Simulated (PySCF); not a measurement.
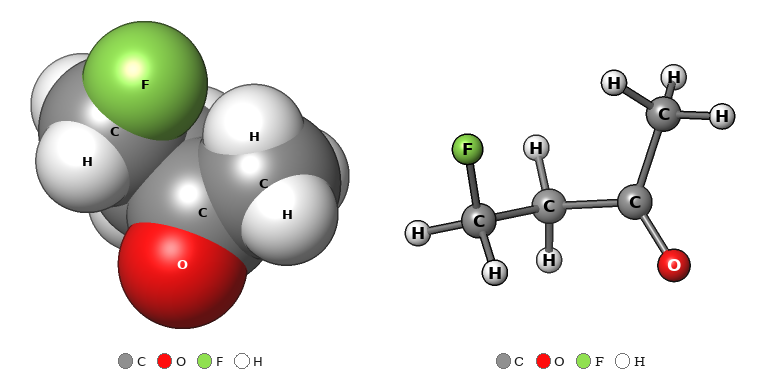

The same structure drawn twice, from different directions.

Computed geometry: GFN2-xTB optimisation. No frequency run is at hand to confirm it as a minimum.

> What is the molecular formula?

C₄H₇FO, 13 atoms: 4 carbon, 7 hydrogen, 1 fluorine and 1 oxygen.

> Which point group does it belong to?

C1.

> How many bonds of each kind are drawn?

7 C–H, 3 C–C, 1 C–O, 1 C–F.

More results for the same structure follow; atom numbers are the same in all pictures, views and colours differ.

Geometry

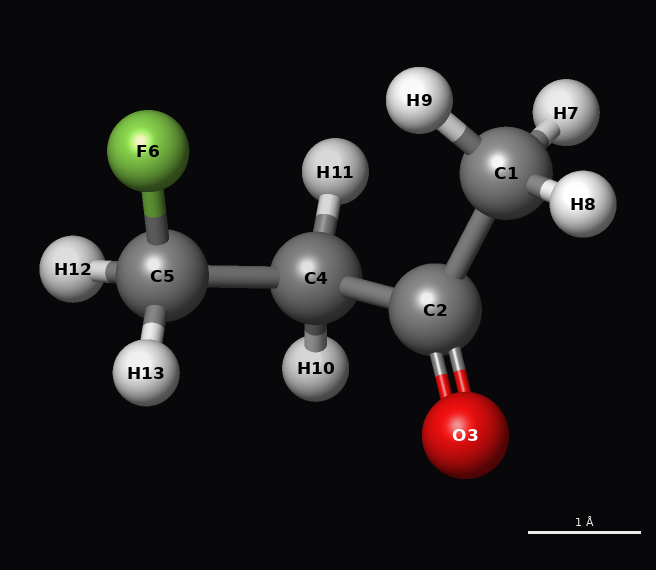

Numbered structure. No frequency run is at hand to confirm it as a minimum.

List the bonds and their lengths.

```
  bond  length (Å)   order
 C1–C2       1.500  single
 C1–H7       1.088  single
 C1–H8       1.086  single
 C1–H9       1.088  single
 C2–O3       1.203  double
 C2–C4       1.524  single
 C4–C5       1.528  single
C4–H10       1.090  single
C4–H11       1.090  single
 C5–F6       1.374  single
C5–H12       1.095  single
C5–H13       1.094  single
```

Polarisability

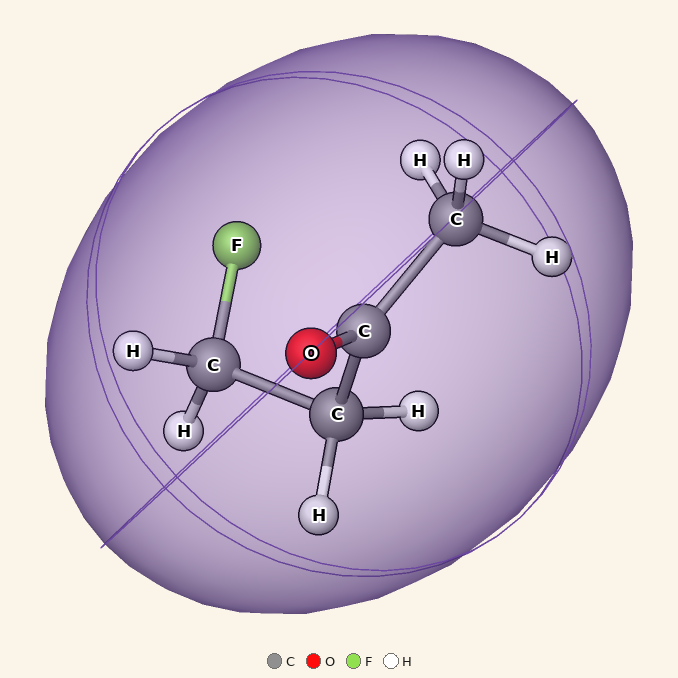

The ellipsoid shows the static dipole polarisability: its half-axes are proportional to the principal values. No frequency run is at hand to confirm it as a minimum. Computed with PBE0/def2-SVPD (PySCF 2.14.0).

> Give the principal values, the mean and the anisotropy.

Principal values 45.7, 54.9, 57.6 bohr³; mean 52.7 bohr³ (7.81 Å³); anisotropy 10.9 bohr³, so the longest axis is 1.26 times the shortest.

Charges

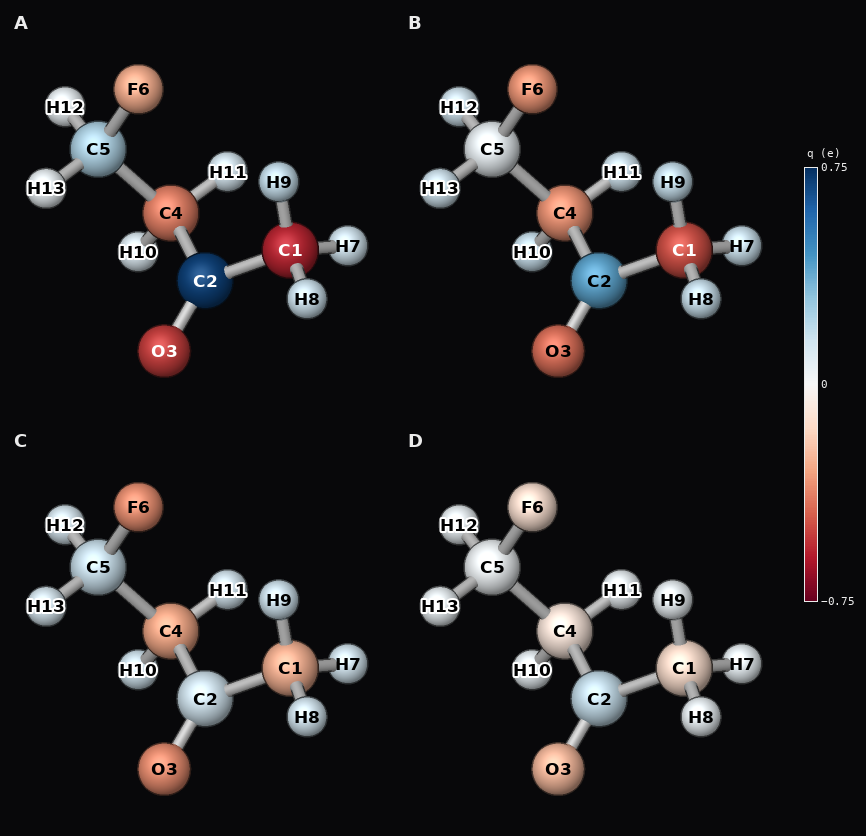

Atomic charges of one calculation by 4 schemes, on one colour scale. No frequency run is at hand to confirm it as a minimum. Computed with PBE0/pcSseg-1 (PySCF 2.14.0).

> The schemes are ESP-fitted, Hirshfeld, IAO, Mulliken. Which panel shows which?

A ESP-fitted, B IAO, C Mulliken, D Hirshfeld.

List the charges (e), one line for each set of equivalent atoms.

| atom | ESP-fitted | IAO | Mulliken | Hirshfeld |
| --- | --- | --- | --- | --- |
| C1 | −0.57 | −0.48 | −0.26 | −0.13 |
| C2 | 0.71 | 0.40 | 0.14 | 0.17 |
| O3 | −0.52 | −0.41 | −0.35 | −0.24 |
| C4 | −0.38 | −0.34 | −0.28 | −0.09 |
| C5 | 0.22 | 0.05 | 0.16 | 0.03 |
| F6 | −0.27 | −0.33 | −0.34 | −0.11 |
| H7 | 0.14 | 0.16 | 0.14 | 0.06 |
| H8 | 0.15 | 0.16 | 0.14 | 0.05 |
| H9 | 0.17 | 0.17 | 0.15 | 0.05 |
| H10 | 0.10 | 0.17 | 0.15 | 0.06 |
| H11 | 0.12 | 0.15 | 0.13 | 0.05 |
| H12 | 0.05 | 0.14 | 0.12 | 0.05 |
| H13 | 0.05 | 0.15 | 0.12 | 0.05 |

Quadrupole coupling

No frequency run is at hand to confirm it as a minimum. Electric field gradients from the ground-state density, PBE0/pcSseg-1 (PySCF 2.14.0), non-relativistic apart from any core potentials.

Give the largest field-gradient component, the quadrupole coupling constant and the asymmetry for 17O at O3 (Q = −25.6 mb), 2H at H7 (Q = 2.86 mb), 2H at H8 (Q = 2.86 mb).

| atom | V_zz (a.u.) | e²qQ/h (MHz) | η |
| --- | --- | --- | --- |
| O3 | −2.006 | 12.07 | 0.50 |
| H7 | 0.314 | 0.211 | 0.03 |
| H8 | 0.314 | 0.211 | 0.01 |

Mulliken values depend strongly on the basis set and can even reverse the polarity of a bond.

Wall-clock times with 13 atoms in the input: PBE0/pcSseg-1 NMR shielding, 15 s; TDDFT PBE0/def2-SVPD, 22 s. They ran on one thread of Arm Neoverse V2. The times give a sense of scale, and aren't a controlled comparison. The hosts were shared with other jobs, which can slow a run.
